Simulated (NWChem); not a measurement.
**GW calculation, with input and output: CH5B (charge −1) (part 1 of 2)**

CH5B, charge −1, multiplicity 2, computed with G0W0 (HCTH/93)/6-31G**, UKS (NWChem 7.3.0).

The geometry comes from this level: GFN2-xTB.

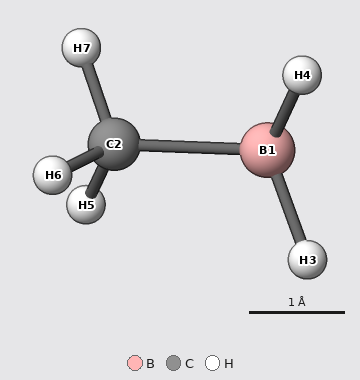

Figure 1. The structure (ball-and-stick view, seen at a tilt; atoms are numbered from 1 in the order of the input). Bond lengths as drawn: B–C 1.64 Å, B–H 1.24 to 1.25 Å and C–H 1.10 to 1.11 Å.

## Input file
```
START test
TITLE "CH5B HCTH 93"
memory 2200 mb
charge -1

GEOMETRY autosym 0.001 nocenter noautoz
   B    -0.367620   -0.876680    0.296410
   C     0.129860    0.657930   -0.010930
   H     0.566410   -1.652080    0.572900
   H    -1.111250   -1.340120   -0.587590
   H     0.713810    1.090030    0.817870
   H     0.779370    0.770230   -0.909000
   H    -0.710590    1.350700   -0.179660
END

BASIS "ao basis"
   * library 6-31G**
END

BASIS "ri basis" spherical bse
   * library def2-SVP-RIFIT
END

DFT
   xc hcth
   mult 2
   grid lebedev 50 8
   direct
   iterations 100
   mulliken
   noprint "final vectors analysis"
END

GW
   method analytic
   states alpha occ 5 vir 3
   states beta occ 5 vir 3
   rpa
END

set lindep:tol 1e-07
TASK dft gw
```

Machine: 1 thread of Intel Xeon (Sapphire Rapids), 64 GiB of memory available, shared host.

Run as:
```bash
nwchem test.nw > test.out
```

## Log
```
Northwest Computational Chemistry Package (NWChem) 7.3.0
             --------------------------------------------------------

           Job information
           ---------------

    nwchem branch   = 7.3.0
    use scalapack   = T
    input           = test.nw
    prefix          = test.
    data base       = ./test.db
    status          = startup
    nproc           =        1

           Memory information
           ------------------

    heap     =     72089598 doubles =      550.0 Mbytes
    stack    =     72089595 doubles =      550.0 Mbytes
    global   =    144179200 doubles =     1100.0 Mbytes (distinct from heap & stack)
    total    =    288358393 doubles =     2200.0 Mbytes
    verify   = yes
    hardfail = no

           Directory information
           ---------------------

  0 permanent = .
  0 scratch   = .

                                NWChem Input Module
                                -------------------

                                   CH5B HCTH 93
                                   ------------

 Scaling coordinates for geometry "geometry" by  1.889725989
 (inverse scale =  0.529177249)

 C1  symmetry detected

                             Geometry "geometry" -> ""
                             -------------------------

 Output coordinates in angstroms (scale by  1.889725989 to convert to a.u.)

  No.       Tag          Charge          X              Y              Z
 ---- ---------------- ---------- -------------- -------------- --------------
    1 B                    5.0000    -0.00000414     0.88776864    -0.08974128
    2 C                    6.0000     0.00005649    -0.75136188     0.01136863
    3 H                    1.0000     1.03192063     1.41052424     0.37065179
    4 H                    1.0000    -1.03171665     1.40996895     0.37079573
    5 H                    1.0000     0.87563129    -1.20789677    -0.47808219
    6 H                    1.0000     0.00625801    -1.15804480     1.04846785
    7 H                    1.0000    -0.88272060    -1.20604883    -0.46687887

      Atomic Mass
      -----------

      B                 11.009310
      C                 12.000000
      H                  1.007825

 Effective nuclear repulsion energy (a.u.)      30.8098911040

            Nuclear Dipole moment (a.u.)
            ----------------------------
        X                 Y               Z
 ---------------- ---------------- ----------------
    -0.0005841548    -1.5511348218     0.8777014854

            XYZ format geometry
            -------------------
     7
 geometry
 B                    -0.00000414     0.88776864    -0.08974128
 C                     0.00005649    -0.75136188     0.01136863
 H                     1.03192063     1.41052424     0.37065179
 H                    -1.03171665     1.40996895     0.37079573
 H                     0.87563129    -1.20789677    -0.47808219
 H                     0.00625801    -1.15804480     1.04846785
 H                    -0.88272060    -1.20604883    -0.46687887

 ==============================================================================
                                internuclear distances
 ------------------------------------------------------------------------------
       center one      |      center two      | atomic units |  angstroms
 ------------------------------------------------------------------------------
    2 C                |   1 B                |     3.10340  |     1.64225
    3 H                |   1 B                |     2.35277  |     1.24503
    4 H                |   1 B                |     2.35210  |     1.24468
    5 H                |   2 C                |     2.08266  |     1.10210
    6 H                |   2 C                |     2.10516  |     1.11400
    7 H                |   2 C                |     2.08278  |     1.10216
 ------------------------------------------------------------------------------
                         number of included internuclear distances:          6
 ==============================================================================

 ==============================================================================
                                 internuclear angles
 ------------------------------------------------------------------------------
        center 1       |       center 2       |       center 3       |  degrees
 ------------------------------------------------------------------------------
    2 C                |   1 B                |   3 H                |   113.35
    2 C                |   1 B                |   4 H                |   113.33
    3 H                |   1 B                |   4 H                |   111.97
    1 B                |   2 C                |   5 H                |   112.71
    1 B                |   2 C                |   6 H                |   114.94
    1 B                |   2 C                |   7 H                |   112.64
    5 H                |   2 C                |   6 H                |   104.94
    5 H                |   2 C                |   7 H                |   105.83
    6 H                |   2 C                |   7 H                |   104.94
 ------------------------------------------------------------------------------
                            number of included internuclear angles:          9
 ==============================================================================

 Summary of "ao basis" -> "" (cartesian)
 ------------------------------------------------------------------------------
       Tag                 Description            Shells   Functions and Types
 ---------------- ------------------------------  ------  ---------------------
 *                          6-31G**                   on all atoms

 Summary of "ri basis" -> "" (spherical)
 ------------------------------------------------------------------------------
       Tag                 Description            Shells   Functions and Types
 ---------------- ------------------------------  ------  ---------------------
 *                       def2-SVP-RIFIT               on all atoms

                                 NWChem GW Module
                                 ----------------

                                   CH5B HCTH 93

                                 NWChem DFT Module
                                 -----------------

                                   CH5B HCTH 93

                      Basis "ao basis" -> "ao basis" (cartesian)
                      -----
  [basis functions not shown]

 Summary of "ao basis" -> "ao basis" (cartesian)
 ------------------------------------------------------------------------------
       Tag                 Description            Shells   Functions and Types
 ---------------- ------------------------------  ------  ---------------------
 B                          6-31G**                  6       15   3s2p1d
 C                          6-31G**                  6       15   3s2p1d
 H                          6-31G**                  3        5   2s1p

 Summary of "ao basis" -> "ao basis" (cartesian)
 ------------------------------------------------------------------------------
       Tag                 Description            Shells   Functions and Types
 ---------------- ------------------------------  ------  ---------------------
 B                          6-31G**                  6       15   3s2p1d
 C                          6-31G**                  6       15   3s2p1d
 H                          6-31G**                  3        5   2s1p

  Caching 1-el integrals

            General Information
            -------------------
          SCF calculation type: DFT
          Wavefunction type:  spin polarized.
          No. of atoms     :     7
          No. of electrons :    17
           Alpha electrons :     9
            Beta electrons :     8
          Charge           :    -1
          Spin multiplicity:     2
          Use of symmetry is: off; symmetry adaption is: off
          Maximum number of iterations: 100
          This is a Direct SCF calculation.
          AO basis - number of functions:    55
                     number of shells:    27
          Convergence on energy requested:  1.00D-06
          Convergence on density requested:  1.00D-05
          Convergence on gradient requested:  5.00D-04

              XC Information
              --------------
                        HCTH  Method XC Functional
                         HCTH  Exchange Functional  1.000
                      HCTH  Correlation Functional  1.000

             Grid Information
             ----------------
          Grid used for XC integration:  lebedev
          Radial quadrature: Mura-Knowles
          Angular quadrature: Lebedev.
          Tag              B.-S. Rad. Rad. Pts. Rad. Cut. Ang. Pts.
          ---              ---------- --------- --------- ---------
          B                   0.85       50           8.0       194
          C                   0.70       50           8.0       194
          H                   0.35       50          10.0       194
          Grid pruning is: on
          Number of quadrature shells:   350
          Spatial weights used:  Erf1

          Convergence Information
          -----------------------
          Convergence aids based upon iterative change in
          total energy or number of iterations.
          Levelshifting, if invoked, occurs when the
          HOMO/LUMO gap drops below (HL_TOL):  1.00D-02
          DIIS, if invoked, will attempt to extrapolate
          using up to (NFOCK): 10 stored Fock matrices.

                    Damping( 0%)  Levelshifting(0.5)       DIIS
                  --------------- ------------------- ---------------
          dE  on:    start            ASAP                start
          dE off:    2 iters        100 iters           100 iters

      Screening Tolerance Information
      -------------------------------
          Density screening/tol_rho:  1.00D-10
          AO Gaussian exp screening on grid/accAOfunc:  14
          CD Gaussian exp screening on grid/accCDfunc:  20
          XC Gaussian exp screening on grid/accXCfunc:  20
          Schwarz screening/accCoul:  1.00D-08

 Setting tolerance for linear dependence to 1.00D-07

      Superposition of Atomic Density Guess
      -------------------------------------

 Sum of atomic energies:         -64.67750534

 Renormalizing density from      16.00 to     17

      Non-variational initial energy
      ------------------------------

 Total energy =     -68.261084
 1-e energy   =    -155.044120
 2-e energy   =      55.973145
 HOMO         =       0.265415
 LUMO         =       0.437196

   Time after variat. SCF:      0.2
```

The NWChem run behind this (7 atoms in its input) took 5.4 s on one thread of Intel Xeon Platinum 8488C (Sapphire Rapids). The machine was shared with other jobs.
